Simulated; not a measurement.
**Na₃BiO₃: geometry relaxation (part 1 of 3)**

System: Na₃BiO₃ (P1, 7 atoms in the cell).
Method: DFT, PBEsol, plane waves, PAW, no spin polarisation.

The structure was built on a prototype by a generator; it need not be a known phase.

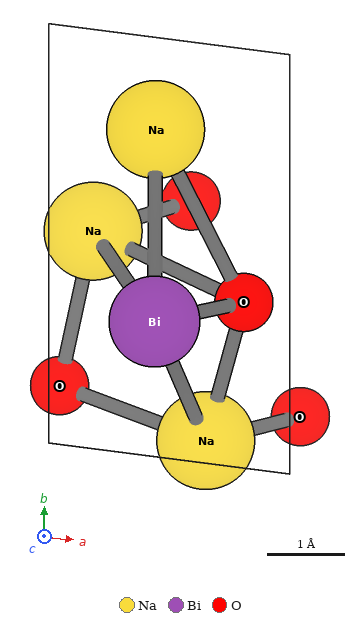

Fig. 1: The input geometry (ball-and-stick view of the cell of the calculation, set on other vectors, along the c axis). An atom can appear more than once, as a periodic image.

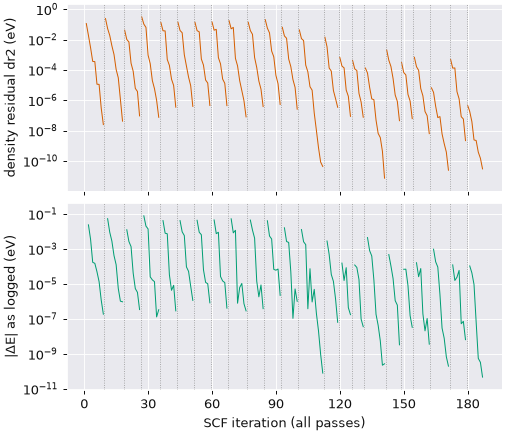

Fig. 2: Convergence of the self-consistent field: density residual dr2 and size of the energy change against the SCF iteration. The dotted lines part the SCF passes of the relaxation: geometry steps, rejected trials and re-solves on a re-selected basis. The 23 passes take 6 to 12 iterations each, 187 in all.

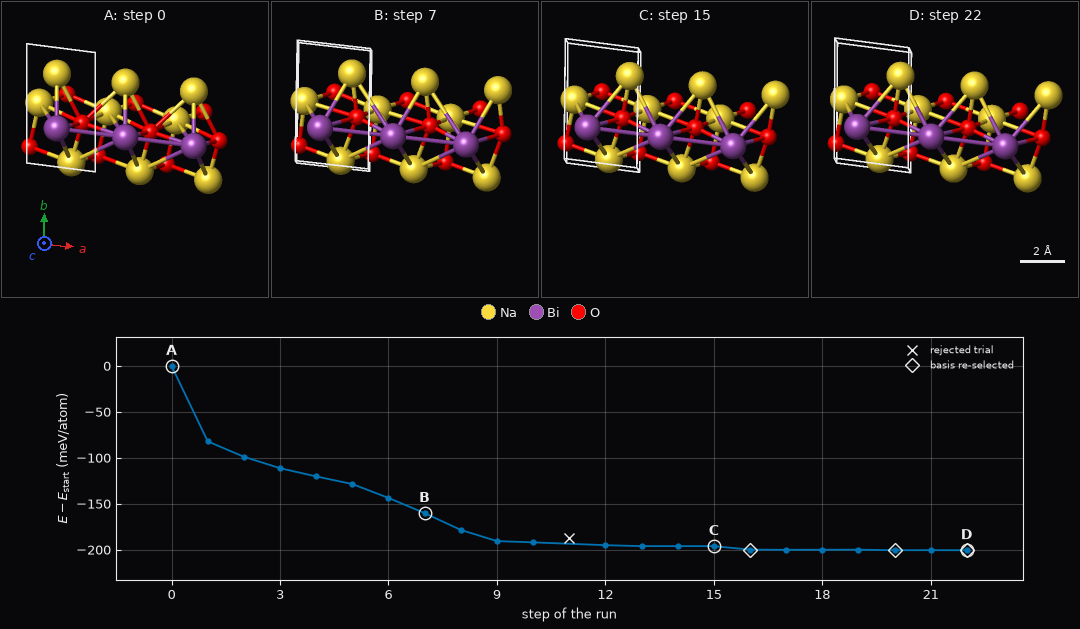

Fig. 3: Frames of the relaxation (ball-and-stick view of the cell of the calculation, set on other vectors, repeated 3 × 1 × 1, along the c axis) above the curves, on which the letters mark them (the first geometry is step 0 here and step 1 in the log).

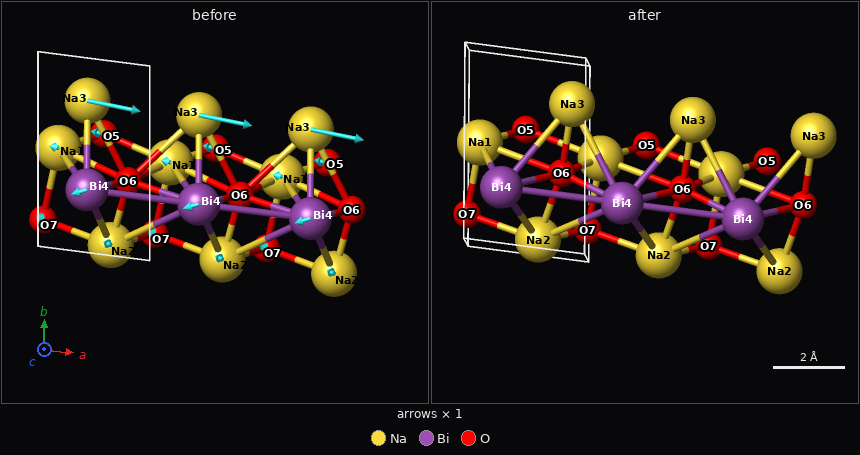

Fig. 4: Before (left) and after (right) the relaxation, at one scale (ball-and-stick view of the cell of the calculation, set on other vectors, repeated 3 × 1 × 1, along the c axis). The teal arrows give the displacements (without the part carried along by the change of the cell), at true length. After 19 geometry steps the energy has fallen by 200 meV per atom. The largest force component goes from 3.8 to 0.0052 eV/Å. The pressure goes from 6.30 to 0.00 GPa. The line search rejected the trial step at point 11 (counted from 0) and went back. 2 further SCFs at an unchanged geometry re-selected the plane-wave basis for the new cell. The atom that moves furthest relative to the cell is Na3 (1.54 Å). By element the largest moves are Na 1.54 Å, Bi 0.47 Å, O 0.46 Å. The drawn cell changes as follows: a 3.298 → 3.559 Å (+7.9 %), b 5.884 → 5.827 Å (−1.0 %), c 6.250 → 6.023 Å (−3.6 %), α 110.9° → 106.0°, β 105.2° → 106.2°, γ 91.2° → 91.9°; the volume changes by +5.5 %. Among the contacts that change: Na3–O5 4.100 → 2.348 Å, Na3–O7 2.598 → 4.157 Å, Na3–O6 2.732 → 3.999 Å, Na3–Bi4 4.306 → 3.137 Å. New bonds form: Na3–Bi4 (4.31 → 3.14 Å), Na3–O5 (4.10 → 2.35 Å). Bonds break: Na3–O7 (2.60 → 4.16 Å). Among the angles that change: O6–Na3–O7 103.9° → 153.8°, Na1–O5–Na3 129.4° → 83.5°, Na1–O5–Na3 131.7° → 172.3°. The space group stays P1 (No. 1). The energy change given includes the shifts at the re-selections in mid-walk, which come without any move. A last SCF at the same geometry on a re-selected plane-wave basis shifts the energy by −0.1 meV per atom. (Atoms are counted from 1 in the order of the input.)

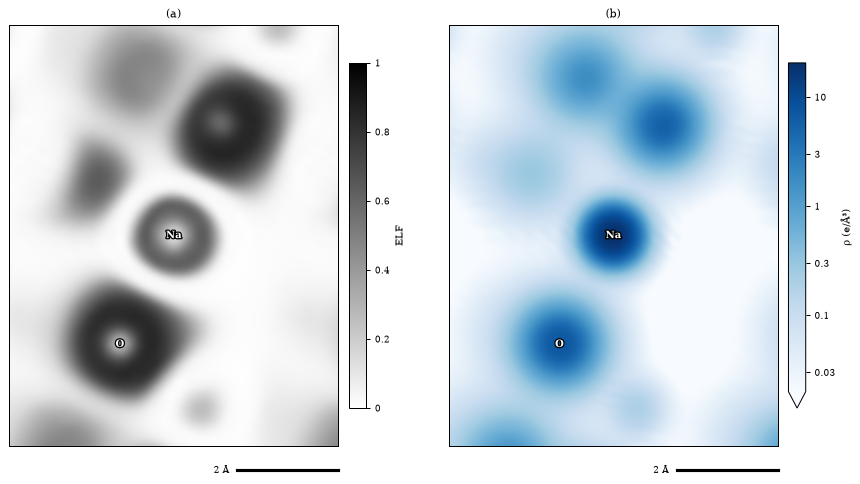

Fig. 5: (a) ELF; (b) valence pseudo-density on the (101) plane of the conventional cell. Away from the nuclei the density in this plane falls to 0.006 e/Å³ at its lowest. The strong features right at Na lie inside the PAW spheres (semicore, d or f shells) and say nothing about bonding. In a PAW calculation such maps are meaningful between the atoms, not at the nuclei.

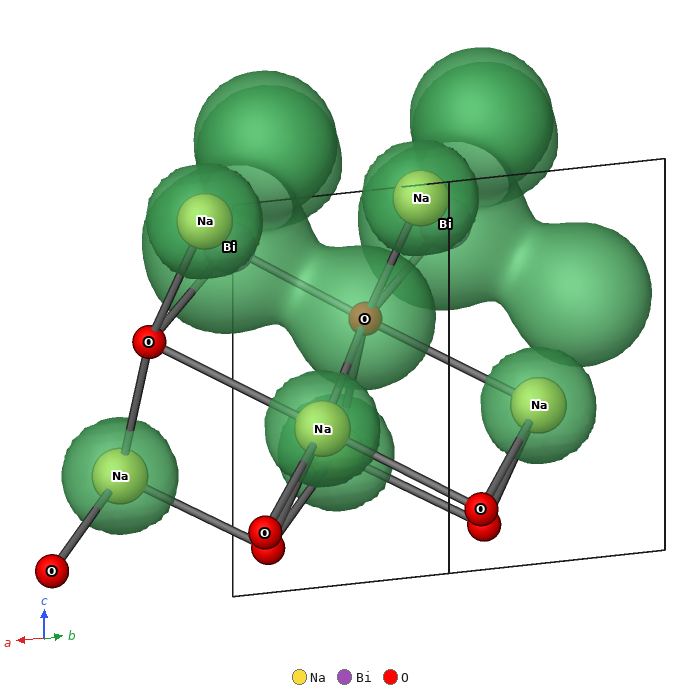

Fig. 6: Isosurface of the valence charge density (pseudo) at 0.3 e/Å³ (green), seen along [110]. Sticks mark near contacts. The outline is the cell set on symmetry axes. At this value the density breaks into separate islands; it holds about 85 % of the electrons treated as valence (semicore included). It is pinched off along the Na–O (2.23 Å) and Na–O (2.28 Å) contacts. On the grid the lowest density along these lines, outside the cores, is 0.74 e/Å³ (Bi–O, 2.10 Å), 0.2 e/Å³ (Na–O, 2.23 Å), 0.62 e/Å³ (Bi–O, 2.19 Å) and 0.19 e/Å³ (Na–O, 2.28 Å).

The input and output of the run follow.

The input:
```yaml
crystal:
  lattice:
    - [6.5422927338, -1.5895743207, -1.164103608]
    - [6.5673754506, 1.7083500727, -1.1920022327]
    - [-2.2748125264, -0.0630318344, 5.4262461579]
  atoms:
    - { symbol: Na, position: [0.1834953144, 0.2067869767, 0.8714904362] }
    - { symbol: Na, position: [0.6512732709, 0.7292484981, 0.3264074012] }
    - { symbol: Na, position: [0.4431096342, 0.4437332765, 0.1064545592] }
    - { symbol: Bi, position: [0.4383212164, 0.4886189243, 0.6048722191] }
    - { symbol: O, position: [0.5903714923, 0.6220717456, 0.5917480114] }
    - { symbol: O, position: [0.8096014753, 0.8669458294, 0.2814152115] }
    - { symbol: O, position: [0.0444036961, 0.0304356315, 0.9346923781] }
kpoints:
  mp_grid: { grid: [6, 6, 4] }
hamiltonian:
  xc: pbesol
scf:
  occupations: { method: fermi_dirac, width: 0.05 }
relax:
  f_tol: 0.01
  cell: {}
  max_steps: 120
output:
  write_density: true
  write_potential: true
  elf: true
  volumetric_format: npy
```

Launch command:
```bash
dft run input.yaml --threads 4 --pin off --max-ram 4608MiB --backend cpu --events-out ev --progress --plain --runs-dir out
```

Output:
```
basis.fft_grid_basis auto: the FFT boxes are laid along the combinations [[1, -1, 0], [1, 0, 0], [0, 0, 1]] of the cell's own vectors, 3.298, 6.833 and 5.884 Å long. The dense box has 24×48×40 points. Along the cell's own vectors, as sized, it would have 48×48×40, 2.00 times as many. basis.fft_grid_basis: typed keeps the cell's own vectors: state it where this run's energies or levels are differenced outside the engine with another run's, or held beside a run that keeps those vectors. Those combinations have planes normal to reciprocal vector 3, as the cell's own vectors have. Each planar average written beside output.write_density, output.write_potential has a row for each plane of the box: 40. The volumetric files lie along those combinations, not along the cell's own vectors: a cube or XSF file states them, and fields.json those of NumPy files.
Engine: dft, aarch64-unknown-linux-gnu
Pseudopotentials: kind: paw
Pseudopotential: Na, paw, valence charge 9, recommended cutoff 420 eV (normal), Na.paw
Pseudopotential: Bi, paw, valence charge 15, recommended cutoff 420 eV (normal), Bi.paw
Pseudopotential: O, paw, valence charge 6, recommended cutoff 420 eV (normal), O.paw
Functional definition: PBEsol
  exchange = pbesol_x
  correlation = pbesol_c
Crystal: 7 atoms, lattice volume = 108.449 Å³
Basis set: ecut = 420 eV, 2133 PW (Γ), FFT grids on a1−a2, a1, a3, exchange–correlation on 48×96×80 points (8 copies of the dense FFT grid, shifted against one another)
Bands: 37, of which v1, the nominal top of the filled ones, is band 30 counted from 1 (29 counted from 0)
Symmetry: 1 space group operations
Space group: P1 (ITA 1), of the structure as read, at distance tolerance 4.8e-5 Å
k-points: 76 of 144 (time reversal used)
Non-local potential: Na, projectors of the file, l = 0: 3, l = 1: 2, l = 2: 1
Non-local potential: Bi, projectors of the file, l = 0: 2, l = 1: 2, l = 2: 2, l = 3: 2
Non-local potential: O, projectors of the file, l = 0: 2, l = 1: 2, l = 2: 1
PAW form: soft (Blöchl's): semilocal exchange-correlation on the pseudo side does not see the compensation charge
PAW frozen core: Na, regenerated for the run's functional, and the local potential with it (the file was generated under x = pbe(κ = 0.804, μ = 0.2195149727645171), c = pbe(β = 0.06672455060314922))
PAW frozen core: Bi, regenerated for the run's functional, and the local potential with it (the file was generated under x = pbe(κ = 0.804, μ = 0.2195149727645171), c = pbe(β = 0.06672455060314922))
PAW frozen core: O, regenerated for the run's functional, and the local potential with it (the file was generated under x = pbe(κ = 0.804, μ = 0.2195149727645171), c = pbe(β = 0.06672455060314922))
PAW one-centre angular grid: Na, 110 points (default); XC on 64 Gauss nodes
PAW one-centre angular grid: Bi, 590 points (default); XC on 64 Gauss nodes
PAW one-centre angular grid: O, 110 points (default); XC on 64 Gauss nodes
Initial density: superposition of atomic densities (neutral atoms: chi_scale 0, normalization atom), corrected by the library's trained network
Initial wavefunctions: pseudopotential atomic-orbital guess
Functional: x = pbesol(κ = 0.804, μ = 0.12345679012345678), c = pbesol(β = 0.046)
SCF iter   1: F=—  HF=-18352.629355 eV  |F-HF|=—  |Δ(HF+E_count)|=         —  Δρ=1.10e-2  dr2=1.15e-1  ethr=1.77e-3  ⟨swp⟩=6.2  Hψ=12056  notcnv=0  defer=7
preconditioner: auto → Resta (q_TF=auto, 2.472 Å⁻¹)  ε∞=2.7  [insulator: Δε(μ)=1.319 eV  Ē_g=20.261 eV  σ=0.050 eV  W_gap=1.00  n_scr=28 (ndim 8)  ℏωp=26.2 eV  f_vac=0.136  D(μ)=0.00/eV (n_scr^D=0)  ε∞_Penn≈2.7]
SCF iter   2: F=—  HF=-18352.605165 eV  |F-HF|=—  |Δ(HF+E_count)|=   2.42e-2  Δρ=4.26e-3  dr2=1.89e-2  ethr=1.92e-4  ⟨swp⟩=2.0  Hψ=4803  notcnv=0  defer=137
SCF iter   3: F=—  HF=-18352.601584 eV  |F-HF|=—  |Δ(HF+E_count)|=   3.58e-3  Δρ=1.26e-3  dr2=2.95e-3  ethr=3.15e-5  ⟨swp⟩=2.0  Hψ=3903  notcnv=0  defer=137
SCF iter   4: F=—  HF=-18352.601758 eV  |F-HF|=—  |Δ(HF+E_count)|=   1.74e-4  Δρ=4.59e-4  dr2=3.68e-4  ethr=4.92e-6  ⟨swp⟩=2.1  Hψ=3439  notcnv=0  defer=137
SCF iter   5: F=—  HF=-18352.601910 eV  |F-HF|=—  |Δ(HF+E_count)|=   1.52e-4  Δρ=5.71e-4  dr2=3.55e-4  ethr=6.13e-7  ⟨swp⟩=2.0  Hψ=3663  notcnv=0  defer=137
SCF iter   6: F=—  HF=-18352.601860 eV  |F-HF|=—  |Δ(HF+E_count)|=   5.03e-5  Δρ=1.01e-4  dr2=1.15e-5  ethr=5.91e-7  ⟨swp⟩=2.0  Hψ=3364  notcnv=0  defer=137
SCF iter   7: F=—  HF=-18352.601846 eV  |F-HF|=—  |Δ(HF+E_count)|=   1.35e-5  Δρ=9.73e-5  dr2=1.12e-5  ethr=1.92e-8  ⟨swp⟩=2.0  Hψ=3571  notcnv=0  defer=137
SCF iter   8: F=—  HF=-18352.601845 eV  |F-HF|=—  |Δ(HF+E_count)|=   1.19e-6  Δρ=1.76e-5  dr2=3.00e-7  ethr=1.87e-8  ⟨swp⟩=2.0  Hψ=3474  notcnv=0  defer=137
SCF iter   9: F=-18352.601845 eV  HF=-18352.601845 eV  |F-HF|=2.52e-8  |Δ(HF+E_count)|=   1.88e-7  Δρ=4.97e-6  dr2=2.50e-8  ethr=1.67e-10  ⟨swp⟩=9.3  Hψ=17993  notcnv=0
SCF 1 converged in 9 iterations: F = -18352.601845 eV  dr2 = 2.50e-8
  greatest PAW one-centre occupation: 0.999 electrons in one spin orbital (limit 2), on the Na atom at site 0 (counted from 0), in its partial waves of l = 0
relax step   1: F+E_penalty+E_count = -18352.60184513 eV  Δ(F+E_penalty+E_count) = +0.000e0 eV  max|allowed force component| = 3.763e0 eV/Å  Δτ_max = 0.0000 Å  P = +6.302 GPa  Ω = 108.449 Å³  (9 SCF iters, dr2 threshold 1.00e-7 eV, accepted)
Crystal: 7 atoms, lattice volume = 109.174 Å³
Basis set: ecut = 420 eV, 2141 PW (Γ), FFT grids on a1−a2, a1, a3, exchange–correlation on 48×96×80 points (8 copies of the dense FFT grid, shifted against one another)
Initial density: handed on by an earlier stage of this run
Initial wavefunctions: those handed on with the density
iter 1 solved again at ethr=4.11e-4 eV; its pass at ethr=3.10e-3 eV (dr2=2.47e-1 eV) is discarded
SCF iter   1: F=—  HF=-18353.243404 eV  |F-HF|=—  |Δ(HF+E_count)|=         —  Δρ=1.99e-2  dr2=2.46e-1  ethr=4.11e-4  ⟨swp⟩=1.8  Hψ=14475  notcnv=0
preconditioner: auto → Resta (q_TF=auto, 2.469 Å⁻¹)  ε∞=2.7  [insulator: Δε(μ)=1.744 eV  Ē_g=20.108 eV  σ=0.050 eV  W_gap=1.00  n_scr=28 (ndim 8)  ℏωp=26.1 eV  f_vac=0.125  D(μ)=0.00/eV (n_scr^D=0)  ε∞_Penn≈2.7]
SCF iter   2: F=—  HF=-18353.188840 eV  |F-HF|=—  |Δ(HF+E_count)|=   5.46e-2  Δρ=8.99e-3  dr2=5.40e-2  ethr=4.11e-4  ⟨swp⟩=2.3  Hψ=4335  notcnv=0
SCF iter   3: F=—  HF=-18353.179692 eV  |F-HF|=—  |Δ(HF+E_count)|=   9.15e-3  Δρ=5.15e-3  dr2=1.89e-2  ethr=9.00e-5  ⟨swp⟩=2.0  Hψ=3952  notcnv=0
SCF iter   4: F=—  HF=-18353.176849 eV  |F-HF|=—  |Δ(HF+E_count)|=   2.84e-3  Δρ=1.81e-3  dr2=3.94e-3  ethr=3.15e-5  ⟨swp⟩=2.0  Hψ=4337  notcnv=0  defer=46
SCF iter   5: F=—  HF=-18353.176429 eV  |F-HF|=—  |Δ(HF+E_count)|=   4.21e-4  Δρ=9.69e-4  dr2=1.05e-3  ethr=6.57e-6  ⟨swp⟩=2.0  Hψ=3774  notcnv=0  defer=46
SCF iter   6: F=—  HF=-18353.176301 eV  |F-HF|=—  |Δ(HF+E_count)|=   1.27e-4  Δρ=3.14e-4  dr2=1.08e-4  ethr=1.75e-6  ⟨swp⟩=1.9  Hψ=3129  notcnv=0  defer=46
SCF iter   7: F=—  HF=-18353.176296 eV  |F-HF|=—  |Δ(HF+E_count)|=   5.60e-6  Δρ=1.64e-4  dr2=3.07e-5  ethr=1.80e-7  ⟨swp⟩=2.0  Hψ=3565  notcnv=0  defer=46
SCF iter   8: F=—  HF=-18353.176297 eV  |F-HF|=—  |Δ(HF+E_count)|=   1.04e-6  Δρ=3.38e-5  dr2=1.15e-6  ethr=5.12e-8  ⟨swp⟩=2.0  Hψ=3154  notcnv=0  defer=46
SCF iter   9: F=-18353.176298 eV  HF=-18353.176298 eV  |F-HF|=4.77e-8  |Δ(HF+E_count)|=   9.61e-7  Δρ=5.75e-6  dr2=4.21e-8  ethr=1.17e-9  ⟨swp⟩=9.8  Hψ=19329  notcnv=0
SCF 2 converged in 9 iterations: F = -18353.176298 eV  dr2 = 4.21e-8
```

Time and hardware: the PBEsol relaxation behind this (7 atoms in its input) took 3.3 min (wall time) on 4 threads of Arm Neoverse V1, with a peak memory of 0.62 GiB. The host was shared, so the time is rough. The program was a development build.
